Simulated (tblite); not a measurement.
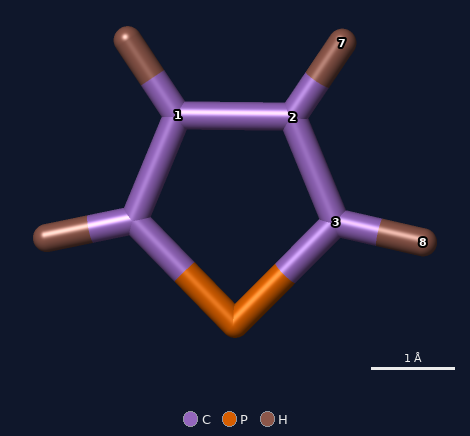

Fig. 1: The input geometry (stick view, seen on its broad side; atoms are numbered from 1 in the order of the input).

Energy and gradient calculation, with input and output: C₄H₄P (charge −1)

C₄H₄P, charge −1, SMILES c1cc[p-]c1, computed with GFN1-xTB, U-SCC (tblite 0.8.0).

The geometry comes from this level: GFN2-xTB.

Input file (calc.py)
```python
# GFN1-xTB energy and gradient
import json
import numpy as np
from tblite.interface import Calculator

symbols = ["C", "C", "C", "P", "C", "H", "H", "H", "H"]
numbers = np.array([6, 6, 6, 15, 6, 1, 1, 1, 1])
positions = np.array([
    [0.195670, 0.966030, -0.014600],
    [0.956930, -0.196940, 0.131550],
    [0.189860, -1.339570, 0.078640],
    [-1.506880, -1.005890, -0.154520],
    [-1.146400, 0.701300, -0.176510],
    [0.612900, 1.969040, -0.001430],
    [2.034150, -0.202330, 0.271590],
    [0.576990, -2.347580, 0.170110],
    [-1.913220, 1.455940, -0.304830],
]) / 0.52917721  # angstrom to bohr

tb = Calculator("GFN1-xTB", numbers, positions, charge=-1, uhf=0)
tb.set("verbosity", 0)
tb.set("accuracy", 0.1)
tb.add("spin-polarization", 1.0)
sp = tb.singlepoint()

print(f"Total energy: {sp.get('energy') * 2625.4996:.8f} kJ/mol")
eps = np.atleast_2d(sp.get("orbital-energies")) * 27.211386
occ = np.atleast_2d(sp.get("orbital-occupations"))
filled = occ.sum(axis=0) if eps.shape[0] == 1 else occ[0]
homo = np.nonzero(filled > 0.5)[0].max()
print(f"HOMO {eps[0, homo]:.4f} eV")
if homo + 1 < eps.shape[1]:
    print(f"LUMO {eps[0, homo + 1]:.4f} eV, gap {eps[0, homo + 1] - eps[0, homo]:.4f} eV")
mu = sp.get("dipole") * 2.541746
print(f"Dipole moment: {np.linalg.norm(mu):.4f} D, components " + " ".join(f"{c:.4f}" for c in mu))
q = sp.get("charges")
g = sp.get("gradient")
print("atom     charge      dE/dx        dE/dy        dE/dz   (Eh/bohr)")
for i, s in enumerate(symbols):
    print(f"{s:<2}{i + 1:<3} {q[i]:9.4f} {g[i, 0]:12.7f} {g[i, 1]:12.7f} {g[i, 2]:12.7f}")
print(f"gradient norm {np.linalg.norm(g):.6f} Eh/bohr")
out = {k: np.asarray(sp.get(k)).tolist() for k in ("energy", "gradient", "charges", "dipole", "orbital-energies", "orbital-occupations")}
out.update(symbols=symbols, positions=(positions * 0.529177210903).tolist())
json.dump(out, open("results.json", "w"))
```

Run on 1 thread of Intel Xeon @ 2.50GHz (Skylake/Cascade Lake), 189 GiB of memory available, shared host.

Launched with:
```bash
python calc.py
```

Log
```
Total energy: -35173.82944404 kJ/mol
HOMO -3.3282 eV
LUMO 0.3872 eV, gap 3.7154 eV
Dipole moment: 2.4840 D, components 2.0589 1.3735 0.2116
atom     charge      dE/dx        dE/dy        dE/dz   (Eh/bohr)
C 1     -0.1181   -0.0192142   -0.0079091   -0.0022572
C 2     -0.1181   -0.0147455   -0.0149522   -0.0012606
C 3     -0.1928    0.0167573    0.0186434    0.0014056
P 4     -0.1396    0.0056641    0.0037277    0.0005301
C 5     -0.1929    0.0232584    0.0083629    0.0026936
H 6     -0.0590   -0.0027724   -0.0026319   -0.0002617
H 7     -0.0590   -0.0035565   -0.0015429   -0.0003734
H 8     -0.0603   -0.0049632    0.0016042   -0.0006912
H 9     -0.0602   -0.0004281   -0.0053020    0.0002148
gradient norm 0.047540 Eh/bohr
```

Summary

| quantity | value |
| --- | --- |
| outcome | converged |
| total energy | −13.397004 hartree |
| basis functions | 33 |
| largest force | 1.291 eV/Å |
| HOMO | −3.33 eV |
| LUMO | 0.39 eV |
| peak memory | 0.068 GiB |

Timing: the tblite run behind this (9 atoms in its input) took 0.42 s (wall time) on one thread of Intel Xeon at 2.5 GHz (Skylake/Cascade Lake). The machine was shared with other jobs.
